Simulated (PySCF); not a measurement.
**Ways to converge the SCF of RbMg**

The same problem is solved with other solver options, one edit a run.

Computed with PySCF 2.14.0. Level: each script names its method and basis.

3 further runs of the same task are left out: 1 for a known fault of the program, 2 that didn't finish.

## 1. The system as given

RbMg: 2 atoms, charge 0, spin multiplicity 2.

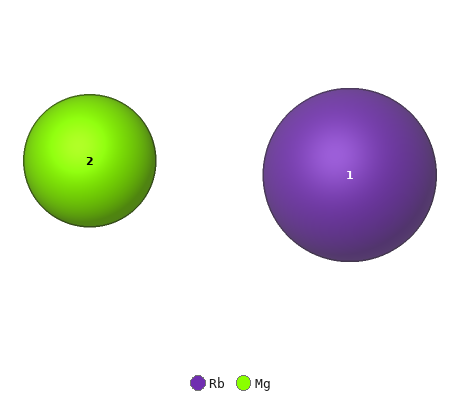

Start geometry, drawn with rubidium purple, magnesium green; atoms are numbered from 1 in the order of the file.

## 2. The base run

Input file input.py:

```python
from pyscf import gto, scf, mp

mol = gto.M(
    atom='Rb 0 0 0; Mg 0 0 3.074',
    basis='ano-rcc-vdzp',
    charge=0,
    spin=1,
    verbose=3,
)
mf = scf.UHF(mol)
mf = mf.sfx2c1e()
mf.kernel()
mp.MP2(mf, frozen=10).kernel()
mf.dip_moment()
print('orbital energies (hartree):', [e[max(0, n-3):n+3].round(4) for e, n in zip(mf.mo_energy, mol.nelec)])
```

Started as:

```console
$ python input.py
```

The log of this run is left out.

In short: E(SCF) = -3178.964101 Eh, E(MP2) − E(SCF) = -0.35210 Eh, ⟨S²⟩ = 0.802, μ = 2.62 D (of the SCF density).

The bond length is a typed value, not an optimised one.

## 3. Initial guess core

Run 1 changes initial guess: minao → core.

input.py, as its differences from that of step 2:

```diff
@@ -11,2 +11,3 @@
 mf = mf.sfx2c1e()
+mf.init_guess = 'core'
 mf.kernel()
```

Started as:

```console
$ python input.py
```

Output:

```text
WARN: HOMO -0.0334232161524044 >= LUMO -0.0334232161524044

converged SCF energy = -3178.96410146302  <S^2> = 0.8017016  2S+1 = 2.0510501
E(UMP2) = -3179.31620005276  E_corr = -0.352098589742564
E(SCS-UMP2) = -3179.29538717515  E_corr = -0.33128571212792
Dipole moment(X, Y, Z, Debye): -0.00000,  0.00000,  2.61519
orbital energies (hartree): [array([-0.8112, -0.2831, -0.131 ,  0.01  ,  0.01  ,  0.0404]), array([-0.8097, -0.8097, -0.276 ,  0.0255,  0.0255,  0.0305])]
```

Run time: 7.1 s. Hardware: 1 thread, shared host.

Result: E(SCF) = -3178.964101 Eh (no change), E(MP2) − E(SCF) = -0.35210 Eh, ⟨S²⟩ = 0.802, μ = 2.62 D (of the SCF density).

## 4. Second-order solver on

Run 2 changes second-order solver: off → on.

input.py, as its differences from that of step 2:

```diff
@@ -11,2 +11,3 @@
 mf = mf.sfx2c1e()
+mf = mf.newton()
 mf.kernel()
```

Started as:

```console
$ python input.py
```

Output:

```text
WARN: HOMO -0.0334232161524044 >= LUMO -0.0334232161524044

converged SCF energy = -3178.96410146228  <S^2> = 0.80176575  2S+1 = 2.0511126
E(UMP2) = -3179.31619847303  E_corr = -0.352097010750381
E(SCS-UMP2) = -3179.2953853007  E_corr = -0.331283838423989
Dipole moment(X, Y, Z, Debye): -0.00000,  0.00000,  2.61457
orbital energies (hartree): [array([-0.8112, -0.2831, -0.131 ,  0.01  ,  0.01  ,  0.0404]), array([-0.8097, -0.8097, -0.276 ,  0.0255,  0.0255,  0.0305])]
```

Wall time 7.1 s (1 thread, shared host).

Result: E(SCF) = -3178.964101 Eh (no change), E(MP2) − E(SCF) = -0.35210 Eh, ⟨S²⟩ = 0.802, μ = 2.61 D (of the SCF density).

## 5. Damping 0.2

Run 3 changes damping: none → 0.2.

input.py, as its differences from that of step 2:

```diff
@@ -11,2 +11,4 @@
 mf = mf.sfx2c1e()
+mf.damp = 0.2
+mf.diis_start_cycle = 8
 mf.kernel()
```

Started as:

```console
$ python input.py
```

Output:

```text
WARN: HOMO -0.0334232161524044 >= LUMO -0.0334232161524044

converged SCF energy = -3178.96410146298  <S^2> = 0.80168544  2S+1 = 2.0510343
E(UMP2) = -3179.31620039679  E_corr = -0.352098933806943
E(SCS-UMP2) = -3179.29538759716  E_corr = -0.331286134175245
Dipole moment(X, Y, Z, Debye): -0.00000,  0.00000,  2.61547
orbital energies (hartree): [array([-0.8112, -0.2831, -0.131 ,  0.01  ,  0.01  ,  0.0404]), array([-0.8097, -0.8097, -0.276 ,  0.0255,  0.0255,  0.0305])]
```

Run time: 7.1 s. Hardware: 1 thread, shared host.

This run: E(SCF) = -3178.964101 Eh (no change), E(MP2) − E(SCF) = -0.35210 Eh, ⟨S²⟩ = 0.802, μ = 2.62 D (of the SCF density).

The script also starts DIIS later, which adds to the count of cycles.

## 6. Smearing width 0.2 hartree

Run 4 changes smearing width: none → 0.2 hartree; step after the SCF: mp2 → none.

input.py, as its differences from that of step 2:

```diff
@@ -1,2 +1,2 @@
-from pyscf import gto, scf, mp
+from pyscf import gto, scf
 
@@ -11,4 +11,4 @@
 mf = mf.sfx2c1e()
+mf = scf.addons.smearing_(mf, sigma=0.2, method='fermi')
 mf.kernel()
-mp.MP2(mf, frozen=10).kernel()
 mf.dip_moment()
```

Started as:

```console
$ python input.py
```

Output:

```text
converged SCF energy = -3178.0937102551  <S^2> = 7.8159701e-14  2S+1 = 1
Dipole moment(X, Y, Z, Debye):  0.00000,  0.00000,  4.72790
orbital energies (hartree): [array([-0.8776, -0.209 , -0.0498, -0.0418, -0.0418,  0.001 ]), array([-0.8776, -0.8776, -0.209 , -0.0498, -0.0418, -0.0418])]
```

Wall time 6.8 s (1 thread, shared host).

The smearing width (0.2 hartree) was meant as a poor choice, so the numbers below may not describe RbMg as the base run means it. This run: E(SCF) = -3178.093710 Eh, ⟨S²⟩ = 0.000, μ = 4.73 D.

Smearing with one chemical potential does not keep the typed spin. The energy is that at the smeared occupations, without the entropy term. Smearing with one chemical potential need not keep the typed spin, and ⟨S²⟩ has no meaning at fractional occupations. Both spins end with the same levels: the smearing has lost the typed open shell.

## 7. All runs together

```tsv
run	E(SCF) (hartree)	from base (eV)	gap, α spin (eV)	SCF dipole (D)	after the SCF
base	-3178.964101	0	3.84	2.62	MP2 correlation -9.581 eV, core frozen
initial guess core	-3178.964101	0.0000	3.84	2.62	MP2 correlation -9.581 eV, core frozen
second-order solver on	-3178.964101	0.0000	3.84	2.61	MP2 correlation -9.581 eV, core frozen
damping 0.2	-3178.964101	0.0000	3.84	2.62	MP2 correlation -9.581 eV, core frozen
smearing width 0.2 hartree (poor choice)	-3178.093710	not comparable	n/a	4.73	n/a
```

Wall time on 1 thread, shared host, start-up included: base 7 s; initial guess core 7.1 s; second-order solver on 7.1 s; damping 0.2 7.1 s; smearing width 0.2 hartree (poor choice) 6.8 s.

What this shows: No change of the SCF energy comes from initial guess core or second-order solver on or damping 0.2. PySCF falls back to minao for a guess that it doesn't know or can't read, so that run repeats the base. Rows marked «poor choice» come from settings spoiled on purpose.
